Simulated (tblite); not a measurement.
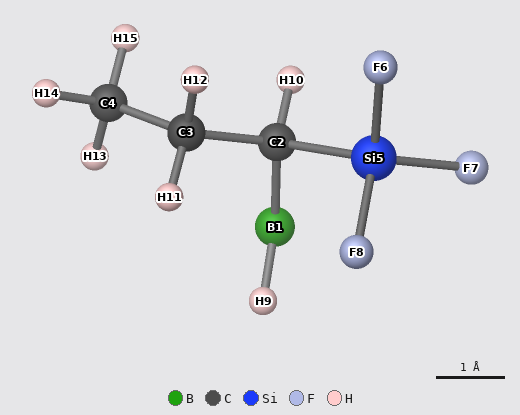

This is the input geometry for a relaxation of C3H7BF3Si (multiplicity 2). Style: ball-and-stick. Shown from a free direction.

Level of theory: GFN2-xTB geometry optimisation, gas phase in tblite.

```xyz
15

B    -0.1551   -1.2332    1.4479
C    -0.3825    0.0756    0.5382
C     0.6735    0.1692   -0.5786
C     2.0714    0.4664   -0.0645
Si   -2.1154    0.0155   -0.1582
F    -2.4050    1.4185   -1.0609
F    -3.2389   -0.0779    1.0833
F    -2.2697   -1.3227   -1.1668
H    -0.2043   -2.3117    0.9680
H    -0.3155    0.9665    1.2047
H     0.6763   -0.7654   -1.1848
H     0.3825    1.0030   -1.2623
H     2.4307   -0.3806    0.5812
H     2.7731    0.5821   -0.9144
H     2.0748    1.4028    0.5453
```

Where does the relaxation end?

The atom that moves furthest after the best rigid fit is H9 (0.41 Å). Largest moves by element: H 0.41 Å, F 0.32 Å, B 0.19 Å, C 0.09 Å, Si 0.03 Å. Near-neighbour distances that change, for instance: Si5–F6 1.693 → 1.592 Å, Si5–F7 1.677 → 1.589 Å, B1–C2 1.610 → 1.545 Å, C3–H12 1.117 → 1.093 Å. Bond angles that change, for instance: C2–B1–H9 120.4° → 127.6°, B1–C2–Si5 108.4° → 101.5°, B1–C2–C3 111.2° → 117.2°. Among other motions, groups turn about B1–C2 by about 40°. Over 86 geometry steps the energy falls by 63.3 kJ/mol. Cost: 0.44 s on 1 thread of Arm Neoverse V2, with other jobs on the host.

Final geometry:

```xyz
15

B    -0.2875   -1.2711    1.3212
C    -0.3593    0.0512    0.5260
C     0.6802    0.2538   -0.6062
C     2.0795    0.4210   -0.0293
Si   -2.1300   -0.0032   -0.1348
F    -2.4693    1.1712   -1.1546
F    -3.2670    0.1095    0.9700
F    -2.5115   -1.3109   -0.9534
H     0.2067   -2.2706    0.9931
H    -0.3179    0.9408    1.1671
H     0.6626   -0.6091   -1.2737
H     0.4227    1.1378   -1.1950
H     2.3477   -0.4475    0.5681
H     2.8096    0.5334   -0.8278
H     2.1294    1.3019    0.6075
```

After the run, drawn alike:

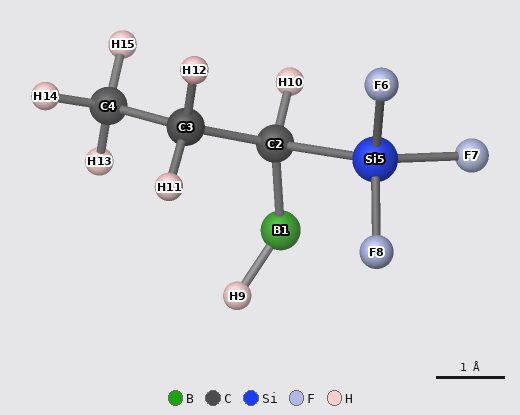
